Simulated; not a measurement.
## Run report: AlHCl₂, molecular dynamics (part 1 of 3)

The run: molecular dynamics of AlHCl₂. Method and program: RKS PBE/def2-SVP.

It belongs to a series of runs on one base structure; here: dynamics from the highest image of the converged band. Figures and captions count atoms from 1; the log counts them from 0 in places.

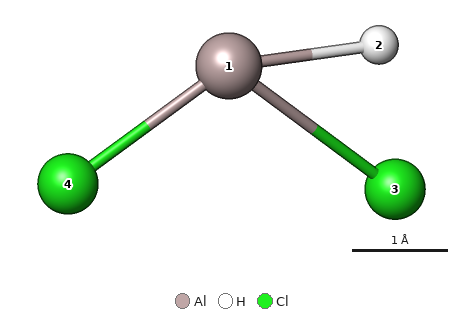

*The input geometry (ball-and-stick view, seen at a tilt; atoms are numbered from 1 in the order of the input). Sticks mark near contacts.*

Bond lengths as drawn: Al–Cl 2.13 to 2.52 Å and Al–H 1.72 Å.

**Input**
```yaml
crystal:
  periodic: [false, false, false]
  atoms:
    - { symbol: Al, position_ang: [-0.389, 0.0, 0.552094] }
    - { symbol: H, position_ang: [1.092892, 0.0, 1.4264] }
    - { symbol: Cl, position_ang: [2.092731, 0.0, 0.112232] }
    - { symbol: Cl, position_ang: [-1.42982, 0.0, -1.301527] }
basis:
  gaussian: { orbitals: def2-SVP }
hamiltonian:
  xc: pbe
md:
  timestep: 0.5
  n_steps: 200
  ensemble: nve
  temperature: 100.0
  initial_velocities: maxwell_boltzmann
  seed: 9718
```

Run on 1 thread of Arm Neoverse V1, 24 GiB of memory available, shared host.

Command:
```bash
dft run input.yaml --threads 1 --pin off --max-ram 2048MiB --backend cpu --events-out ev --progress --plain --runs-dir out
```

**Output**
```
Engine: dft, aarch64-unknown-linux-gnu
Functional definition: PBE
  parameter kappa = 0.804
  parameter beta = 0.06672455060314922
  exchange = pbe_x(kappa = kappa, mu = beta*pi^2/3)
  correlation = pbe_c(beta = beta)
641 factors; their error is unknown
mean field evaluation 1: about -31634.1829 eV, gradient 1.8e1 eV
mean field evaluation 2: about -31628.7405 eV, gradient 4.2e1 eV
mean field evaluation 4: about -31635.3906 eV, gradient 3.0e0 eV
mean field evaluation 8: about -31635.3826 eV, gradient 7.3e-2 eV
mean field evaluation 16: about -31635.3826 eV, gradient 2.4e-5 eV
mean field -31635.38257835 eV, -1162.5788665219 hartree, gradient 2.4e-5 eV, S^2 0.000000; 0 other end points of the search recorded, 0 dependent functions left out
the calculation of the forces begins
reference -31635.38260925 eV, -1162.5788676573 hartree; 24, 24 occupied and 35, 35 virtual orbitals, 641 factors
md step     0: t =     0.00 fs  T =   100.0 K  F+E_penalty+E_count = -31635.38257835 eV  E_kin = 0.025852 eV  conserved = -31635.35672635 eV  (26 SCF iters)
these checks for a lower state are left out or cut short: starts, cluster_reference, orbital_swaps, neighbouring_geometries, increment
641 factors; their error is unknown
mean field -31635.38241813 eV, -1162.5788606338 hartree, gradient 1.2e-5 eV, S^2 0.000000; 0 other end points of the search recorded, 0 dependent functions left out
the calculation of the forces begins
reference -31635.38244902 eV, -1162.5788617692 hartree; 24, 24 occupied and 35, 35 virtual orbitals, 641 factors
md step     1: t =     0.50 fs  T =    99.4 K  F+E_penalty+E_count = -31635.38241813 eV  E_kin = 0.025693 eV  conserved = -31635.35672550 eV  (22 SCF iters)
[... from here on the SCF iterations and repeated set-up lines of each step are left out, up to the last step ...]
md step     2: t =     1.00 fs  T =    97.9 K  F+E_penalty+E_count = -31635.38203819 eV  E_kin = 0.025314 eV  conserved = -31635.35672391 eV  (22 SCF iters)
md step     3: t =     1.50 fs  T =    95.7 K  F+E_penalty+E_count = -31635.38146331 eV  E_kin = 0.024742 eV  conserved = -31635.35672155 eV  (22 SCF iters)
md step     4: t =     2.00 fs  T =    92.9 K  F+E_penalty+E_count = -31635.38073105 eV  E_kin = 0.024012 eV  conserved = -31635.35671856 eV  (22 SCF iters)
md step     5: t =     2.50 fs  T =    89.6 K  F+E_penalty+E_count = -31635.37988859 eV  E_kin = 0.023173 eV  conserved = -31635.35671522 eV  (22 SCF iters)
md step     6: t =     3.00 fs  T =    86.2 K  F+E_penalty+E_count = -31635.37898918 eV  E_kin = 0.022277 eV  conserved = -31635.35671173 eV  (23 SCF iters)
md step     7: t =     3.50 fs  T =    82.7 K  F+E_penalty+E_count = -31635.37808847 eV  E_kin = 0.021380 eV  conserved = -31635.35670834 eV  (22 SCF iters)
md step     8: t =     4.00 fs  T =    79.4 K  F+E_penalty+E_count = -31635.37724078 eV  E_kin = 0.020536 eV  conserved = -31635.35670524 eV  (23 SCF iters)
md step     9: t =     4.50 fs  T =    76.6 K  F+E_penalty+E_count = -31635.37649562 eV  E_kin = 0.019793 eV  conserved = -31635.35670265 eV  (22 SCF iters)
md step    10: t =     5.00 fs  T =    74.2 K  F+E_penalty+E_count = -31635.37589459 eV  E_kin = 0.019194 eV  conserved = -31635.35670072 eV  (18 SCF iters)
md step    11: t =     5.50 fs  T =    72.6 K  F+E_penalty+E_count = -31635.37546887 eV  E_kin = 0.018769 eV  conserved = -31635.35669956 eV  (19 SCF iters)
md step    12: t =     6.00 fs  T =    71.7 K  F+E_penalty+E_count = -31635.37523735 eV  E_kin = 0.018538 eV  conserved = -31635.35669924 eV  (19 SCF iters)
md step    13: t =     6.50 fs  T =    71.6 K  F+E_penalty+E_count = -31635.37520553 eV  E_kin = 0.018506 eV  conserved = -31635.35669976 eV  (18 SCF iters)
md step    14: t =     7.00 fs  T =    72.2 K  F+E_penalty+E_count = -31635.37536519 eV  E_kin = 0.018664 eV  conserved = -31635.35670111 eV  (18 SCF iters)
md step    15: t =     7.50 fs  T =    73.5 K  F+E_penalty+E_count = -31635.37569486 eV  E_kin = 0.018992 eV  conserved = -31635.35670321 eV  (19 SCF iters)
md step    16: t =     8.00 fs  T =    75.3 K  F+E_penalty+E_count = -31635.37616107 eV  E_kin = 0.019455 eV  conserved = -31635.35670589 eV  (22 SCF iters)
md step    17: t =     8.50 fs  T =    77.4 K  F+E_penalty+E_count = -31635.37672054 eV  E_kin = 0.020011 eV  conserved = -31635.35670907 eV  (22 SCF iters)
md step    18: t =     9.00 fs  T =    79.7 K  F+E_penalty+E_count = -31635.37732269 eV  E_kin = 0.020610 eV  conserved = -31635.35671249 eV  (22 SCF iters)
md step    19: t =     9.50 fs  T =    82.0 K  F+E_penalty+E_count = -31635.37791304 eV  E_kin = 0.021197 eV  conserved = -31635.35671594 eV  (22 SCF iters)
md step    20: t =    10.00 fs  T =    84.0 K  F+E_penalty+E_count = -31635.37843689 eV  E_kin = 0.021718 eV  conserved = -31635.35671916 eV  (22 SCF iters)
md step    21: t =    10.50 fs  T =    85.6 K  F+E_penalty+E_count = -31635.37884326 eV  E_kin = 0.022121 eV  conserved = -31635.35672192 eV  (22 SCF iters)
md step    22: t =    11.00 fs  T =    86.5 K  F+E_penalty+E_count = -31635.37908878 eV  E_kin = 0.022365 eV  conserved = -31635.35672398 eV  (22 SCF iters)
md step    23: t =    11.50 fs  T =    86.7 K  F+E_penalty+E_count = -31635.37914121 eV  E_kin = 0.022416 eV  conserved = -31635.35672511 eV  (22 SCF iters)
md step    24: t =    12.00 fs  T =    86.1 K  F+E_penalty+E_count = -31635.37898268 eV  E_kin = 0.022257 eV  conserved = -31635.35672525 eV  (25 SCF iters)
md step    25: t =    12.50 fs  T =    84.7 K  F+E_penalty+E_count = -31635.37861160 eV  E_kin = 0.021887 eV  conserved = -31635.35672439 eV  (22 SCF iters)
md step    26: t =    13.00 fs  T =    82.5 K  F+E_penalty+E_count = -31635.37804351 eV  E_kin = 0.021321 eV  conserved = -31635.35672237 eV  (23 SCF iters)
md step    27: t =    13.50 fs  T =    79.7 K  F+E_penalty+E_count = -31635.37731113 eV  E_kin = 0.020592 eV  conserved = -31635.35671939 eV  (23 SCF iters)
md step    28: t =    14.00 fs  T =    76.4 K  F+E_penalty+E_count = -31635.37646220 eV  E_kin = 0.019747 eV  conserved = -31635.35671566 eV  (22 SCF iters)
md step    29: t =    14.50 fs  T =    72.9 K  F+E_penalty+E_count = -31635.37555643 eV  E_kin = 0.018845 eV  conserved = -31635.35671144 eV  (22 SCF iters)
md step    30: t =    15.00 fs  T =    69.4 K  F+E_penalty+E_count = -31635.37466102 eV  E_kin = 0.017954 eV  conserved = -31635.35670707 eV  (22 SCF iters)
md step    31: t =    15.50 fs  T =    66.3 K  F+E_penalty+E_count = -31635.37384541 eV  E_kin = 0.017143 eV  conserved = -31635.35670290 eV  (22 SCF iters)
md step    32: t =    16.00 fs  T =    63.7 K  F+E_penalty+E_count = -31635.37317593 eV  E_kin = 0.016476 eV  conserved = -31635.35669950 eV  (22 SCF iters)
md step    33: t =    16.50 fs  T =    61.9 K  F+E_penalty+E_count = -31635.37270951 eV  E_kin = 0.016013 eV  conserved = -31635.35669674 eV  (19 SCF iters)
md step    34: t =    17.00 fs  T =    61.1 K  F+E_penalty+E_count = -31635.37249034 eV  E_kin = 0.015795 eV  conserved = -31635.35669505 eV  (21 SCF iters)
md step    35: t =    17.50 fs  T =    61.3 K  F+E_penalty+E_count = -31635.37254581 eV  E_kin = 0.015851 eV  conserved = -31635.35669448 eV  (24 SCF iters)
md step    36: t =    18.00 fs  T =    62.6 K  F+E_penalty+E_count = -31635.37288510 eV  E_kin = 0.016190 eV  conserved = -31635.35669504 eV  (22 SCF iters)
md step    37: t =    18.50 fs  T =    65.0 K  F+E_penalty+E_count = -31635.37349956 eV  E_kin = 0.016803 eV  conserved = -31635.35669658 eV  (23 SCF iters)
md step    38: t =    19.00 fs  T =    68.3 K  F+E_penalty+E_count = -31635.37436482 eV  E_kin = 0.017666 eV  conserved = -31635.35669887 eV  (22 SCF iters)
md step    39: t =    19.50 fs  T =    72.5 K  F+E_penalty+E_count = -31635.37544459 eV  E_kin = 0.018743 eV  conserved = -31635.35670158 eV  (22 SCF iters)
md step    40: t =    20.00 fs  T =    77.3 K  F+E_penalty+E_count = -31635.37669555 eV  E_kin = 0.019991 eV  conserved = -31635.35670436 eV  (22 SCF iters)
md step    41: t =    20.50 fs  T =    82.6 K  F+E_penalty+E_count = -31635.37807290 eV  E_kin = 0.021366 eV  conserved = -31635.35670685 eV  (28 SCF iters)
md step    42: t =    21.00 fs  T =    88.3 K  F+E_penalty+E_count = -31635.37953590 eV  E_kin = 0.022827 eV  conserved = -31635.35670874 eV  (28 SCF iters)
md step    43: t =    21.50 fs  T =    94.2 K  F+E_penalty+E_count = -31635.38105301 eV  E_kin = 0.024343 eV  conserved = -31635.35670975 eV  (28 SCF iters)
md step    44: t =    22.00 fs  T =   100.2 K  F+E_penalty+E_count = -31635.38260612 eV  E_kin = 0.025896 eV  conserved = -31635.35670970 eV  (28 SCF iters)
md step    45: t =    22.50 fs  T =   106.3 K  F+E_penalty+E_count = -31635.38419351 eV  E_kin = 0.027485 eV  conserved = -31635.35670849 eV  (28 SCF iters)
md step    46: t =    23.00 fs  T =   112.7 K  F+E_penalty+E_count = -31635.38583165 eV  E_kin = 0.029126 eV  conserved = -31635.35670612 eV  (25 SCF iters)
md step    47: t =    23.50 fs  T =   119.3 K  F+E_penalty+E_count = -31635.38755536 eV  E_kin = 0.030853 eV  conserved = -31635.35670256 eV  (29 SCF iters)
md step    48: t =    24.00 fs  T =   126.6 K  F+E_penalty+E_count = -31635.38941708 eV  E_kin = 0.032719 eV  conserved = -31635.35669797 eV  (28 SCF iters)
md step    49: t =    24.50 fs  T =   134.6 K  F+E_penalty+E_count = -31635.39148482 eV  E_kin = 0.034792 eV  conserved = -31635.35669285 eV  (28 SCF iters)
md step    50: t =    25.00 fs  T =   143.7 K  F+E_penalty+E_count = -31635.39383813 eV  E_kin = 0.037151 eV  conserved = -31635.35668724 eV  (28 SCF iters)
md step    51: t =    25.50 fs  T =   154.3 K  F+E_penalty+E_count = -31635.39656466 eV  E_kin = 0.039883 eV  conserved = -31635.35668155 eV  (28 SCF iters)
md step    52: t =    26.00 fs  T =   166.6 K  F+E_penalty+E_count = -31635.39975445 eV  E_kin = 0.043078 eV  conserved = -31635.35667621 eV  (28 SCF iters)
md step    53: t =    26.50 fs  T =   181.1 K  F+E_penalty+E_count = -31635.40349358 eV  E_kin = 0.046822 eV  conserved = -31635.35667177 eV  (28 SCF iters)
md step    54: t =    27.00 fs  T =   198.0 K  F+E_penalty+E_count = -31635.40785635 eV  E_kin = 0.051187 eV  conserved = -31635.35666888 eV  (28 SCF iters)
md step    55: t =    27.50 fs  T =   217.5 K  F+E_penalty+E_count = -31635.41289582 eV  E_kin = 0.056227 eV  conserved = -31635.35666837 eV  (27 SCF iters)
md step    56: t =    28.00 fs  T =   239.7 K  F+E_penalty+E_count = -31635.41863233 eV  E_kin = 0.061961 eV  conserved = -31635.35667121 eV  (27 SCF iters)
md step    57: t =    28.50 fs  T =   264.4 K  F+E_penalty+E_count = -31635.42504006 eV  E_kin = 0.068361 eV  conserved = -31635.35667876 eV  (27 SCF iters)
md step    58: t =    29.00 fs  T =   291.4 K  F+E_penalty+E_count = -31635.43203048 eV  E_kin = 0.075339 eV  conserved = -31635.35669194 eV  (27 SCF iters)
md step    59: t =    29.50 fs  T =   320.0 K  F+E_penalty+E_count = -31635.43943670 eV  E_kin = 0.082725 eV  conserved = -31635.35671215 eV  (27 SCF iters)
md step    60: t =    30.00 fs  T =   349.1 K  F+E_penalty+E_count = -31635.44699768 eV  E_kin = 0.090257 eV  conserved = -31635.35674028 eV  (27 SCF iters)
md step    61: t =    30.50 fs  T =   377.4 K  F+E_penalty+E_count = -31635.45435001 eV  E_kin = 0.097574 eV  conserved = -31635.35677639 eV  (27 SCF iters)
md step    62: t =    31.00 fs  T =   403.1 K  F+E_penalty+E_count = -31635.46103372 eV  E_kin = 0.104215 eV  conserved = -31635.35681829 eV  (27 SCF iters)
md step    63: t =    31.50 fs  T =   424.2 K  F+E_penalty+E_count = -31635.46652658 eV  E_kin = 0.109665 eV  conserved = -31635.35686160 eV  (27 SCF iters)
md step    64: t =    32.00 fs  T =   438.7 K  F+E_penalty+E_count = -31635.47031678 eV  E_kin = 0.113418 eV  conserved = -31635.35689837 eV  (27 SCF iters)
md step    65: t =    32.50 fs  T =   445.3 K  F+E_penalty+E_count = -31635.47202522 eV  E_kin = 0.115108 eV  conserved = -31635.35691706 eV  (25 SCF iters)
md step    66: t =    33.00 fs  T =   443.6 K  F+E_penalty+E_count = -31635.47157234 eV  E_kin = 0.114667 eV  conserved = -31635.35690524 eV  (27 SCF iters)
md step    67: t =    33.50 fs  T =   435.2 K  F+E_penalty+E_count = -31635.46935331 eV  E_kin = 0.112499 eV  conserved = -31635.35685406 eV  (27 SCF iters)
md step    68: t =    34.00 fs  T =   423.9 K  F+E_penalty+E_count = -31635.46635096 eV  E_kin = 0.109586 eV  conserved = -31635.35676446 eV  (27 SCF iters)
md step    69: t =    34.50 fs  T =   415.6 K  F+E_penalty+E_count = -31635.46409289 eV  E_kin = 0.107440 eV  conserved = -31635.35665332 eV  (27 SCF iters)
md step    70: t =    35.00 fs  T =   417.1 K  F+E_penalty+E_count = -31635.46437728 eV  E_kin = 0.107825 eV  conserved = -31635.35655240 eV  (27 SCF iters)
md step    71: t =    35.50 fs  T =   434.3 K  F+E_penalty+E_count = -31635.46878611 eV  E_kin = 0.112287 eV  conserved = -31635.35649909 eV  (27 SCF iters)
md step    72: t =    36.00 fs  T =   470.4 K  F+E_penalty+E_count = -31635.47813147 eV  E_kin = 0.121612 eV  conserved = -31635.35651964 eV  (27 SCF iters)
md step    73: t =    36.50 fs  T =   524.0 K  F+E_penalty+E_count = -31635.49207459 eV  E_kin = 0.135459 eV  conserved = -31635.35661548 eV  (27 SCF iters)
md step    74: t =    37.00 fs  T =   589.3 K  F+E_penalty+E_count = -31635.50911702 eV  E_kin = 0.152356 eV  conserved = -31635.35676093 eV  (27 SCF iters)
md step    75: t =    37.50 fs  T =   657.9 K  F+E_penalty+E_count = -31635.52699585 eV  E_kin = 0.170082 eV  conserved = -31635.35691424 eV  (27 SCF iters)
md step    76: t =    38.00 fs  T =   720.6 K  F+E_penalty+E_count = -31635.54331920 eV  E_kin = 0.186284 eV  conserved = -31635.35703479 eV  (27 SCF iters)
md step    77: t =    38.50 fs  T =   770.1 K  F+E_penalty+E_count = -31635.55618630 eV  E_kin = 0.199089 eV  conserved = -31635.35709760 eV  (27 SCF iters)
md step    78: t =    39.00 fs  T =   802.6 K  F+E_penalty+E_count = -31635.56458417 eV  E_kin = 0.207488 eV  conserved = -31635.35709622 eV  (27 SCF iters)
md step    79: t =    39.50 fs  T =   817.9 K  F+E_penalty+E_count = -31635.56849680 eV  E_kin = 0.211456 eV  conserved = -31635.35704064 eV  (27 SCF iters)
md step    80: t =    40.00 fs  T =   819.4 K  F+E_penalty+E_count = -31635.56877143 eV  E_kin = 0.211823 eV  conserved = -31635.35694809 eV  (27 SCF iters)
md step    81: t =    40.50 fs  T =   812.4 K  F+E_penalty+E_count = -31635.56685475 eV  E_kin = 0.210017 eV  conserved = -31635.35683766 eV  (27 SCF iters)
md step    82: t =    41.00 fs  T =   803.7 K  F+E_penalty+E_count = -31635.56449360 eV  E_kin = 0.207767 eV  conserved = -31635.35672655 eV  (27 SCF iters)
md step    83: t =    41.50 fs  T =   800.1 K  F+E_penalty+E_count = -31635.56346124 eV  E_kin = 0.206833 eV  conserved = -31635.35662835 eV  (27 SCF iters)
md step    84: t =    42.00 fs  T =   807.6 K  F+E_penalty+E_count = -31635.56533256 eV  E_kin = 0.208779 eV  conserved = -31635.35655401 eV  (25 SCF iters)
md step    85: t =    42.50 fs  T =   830.8 K  F+E_penalty+E_count = -31635.57130222 eV  E_kin = 0.214789 eV  conserved = -31635.35651283 eV  (27 SCF iters)
md step    86: t =    43.00 fs  T =   872.3 K  F+E_penalty+E_count = -31635.58203217 eV  E_kin = 0.225519 eV  conserved = -31635.35651337 eV  (27 SCF iters)
md step    87: t =    43.50 fs  T =   932.1 K  F+E_penalty+E_count = -31635.59751839 eV  E_kin = 0.240955 eV  conserved = -31635.35656300 eV  (27 SCF iters)
md step    88: t =    44.00 fs  T =  1007.0 K  F+E_penalty+E_count = -31635.61698464 eV  E_kin = 0.260319 eV  conserved = -31635.35666585 eV  (27 SCF iters)
md step    89: t =    44.50 fs  T =  1090.9 K  F+E_penalty+E_count = -31635.63883714 eV  E_kin = 0.282019 eV  conserved = -31635.35681828 eV  (27 SCF iters)
md step    90: t =    45.00 fs  T =  1174.9 K  F+E_penalty+E_count = -31635.66074690 eV  E_kin = 0.303744 eV  conserved = -31635.35700286 eV  (27 SCF iters)
md step    91: t =    45.50 fs  T =  1248.5 K  F+E_penalty+E_count = -31635.67994717 eV  E_kin = 0.322764 eV  conserved = -31635.35718312 eV  (27 SCF iters)
md step    92: t =    46.00 fs  T =  1301.7 K  F+E_penalty+E_count = -31635.69381417 eV  E_kin = 0.336510 eV  conserved = -31635.35730409 eV  (27 SCF iters)
md step    93: t =    46.50 fs  T =  1328.3 K  F+E_penalty+E_count = -31635.70070490 eV  E_kin = 0.343399 eV  conserved = -31635.35730595 eV  (27 SCF iters)
md step    94: t =    47.00 fs  T =  1329.4 K  F+E_penalty+E_count = -31635.70083499 eV  E_kin = 0.343682 eV  conserved = -31635.35715272 eV  (26 SCF iters)
md step    95: t =    47.50 fs  T =  1314.8 K  F+E_penalty+E_count = -31635.69676150 eV  E_kin = 0.339894 eV  conserved = -31635.35686753 eV  (26 SCF iters)
md step    96: t =    48.00 fs  T =  1301.3 K  F+E_penalty+E_count = -31635.69296449 eV  E_kin = 0.336416 eV  conserved = -31635.35654876 eV  (27 SCF iters)
md step    97: t =    48.50 fs  T =  1307.4 K  F+E_penalty+E_count = -31635.69433096 eV  E_kin = 0.337992 eV  conserved = -31635.35633848 eV  (27 SCF iters)
md step    98: t =    49.00 fs  T =  1345.0 K  F+E_penalty+E_count = -31635.70404224 eV  E_kin = 0.347697 eV  conserved = -31635.35634498 eV  (26 SCF iters)
md step    99: t =    49.50 fs  T =  1413.5 K  F+E_penalty+E_count = -31635.72199078 eV  E_kin = 0.365418 eV  conserved = -31635.35657271 eV  (27 SCF iters)
md step   100: t =    50.00 fs  T =  1500.1 K  F+E_penalty+E_count = -31635.74472806 eV  E_kin = 0.387810 eV  conserved = -31635.35691819 eV  (27 SCF iters)
md step   101: t =    50.50 fs  T =  1585.0 K  F+E_penalty+E_count = -31635.76699736 eV  E_kin = 0.409761 eV  conserved = -31635.35723614 eV  (27 SCF iters)
md step   102: t =    51.00 fs  T =  1649.7 K  F+E_penalty+E_count = -31635.78390709 eV  E_kin = 0.426488 eV  conserved = -31635.35741861 eV  (27 SCF iters)
md step   103: t =    51.50 fs  T =  1683.3 K  F+E_penalty+E_count = -31635.79258940 eV  E_kin = 0.435157 eV  conserved = -31635.35743245 eV  (24 SCF iters)
md step   104: t =    52.00 fs  T =  1684.4 K  F+E_penalty+E_count = -31635.79276164 eV  E_kin = 0.435454 eV  conserved = -31635.35730772 eV  (26 SCF iters)
md step   105: t =    52.50 fs  T =  1660.3 K  F+E_penalty+E_count = -31635.78632083 eV  E_kin = 0.429217 eV  conserved = -31635.35710390 eV  (26 SCF iters)
md step   106: t =    53.00 fs  T =  1623.0 K  F+E_penalty+E_count = -31635.77645213 eV  E_kin = 0.419571 eV  conserved = -31635.35688120 eV  (26 SCF iters)
md step   107: t =    53.50 fs  T =  1586.0 K  F+E_penalty+E_count = -31635.76669330 eV  E_kin = 0.410008 eV  conserved = -31635.35668501 eV  (26 SCF iters)
md step   108: t =    54.00 fs  T =  1561.4 K  F+E_penalty+E_count = -31635.76019772 eV  E_kin = 0.403654 eV  conserved = -31635.35654419 eV  (26 SCF iters)
md step   109: t =    54.50 fs  T =  1558.0 K  F+E_penalty+E_count = -31635.75924867 eV  E_kin = 0.402775 eV  conserved = -31635.35647415 eV  (26 SCF iters)
```

Run time: the PBE/def2-SVP dynamics run behind this (4 atoms in its input) took 3.8 min on one thread of Arm Neoverse V1. The machine was shared, so the time is rough. The program was a development build.
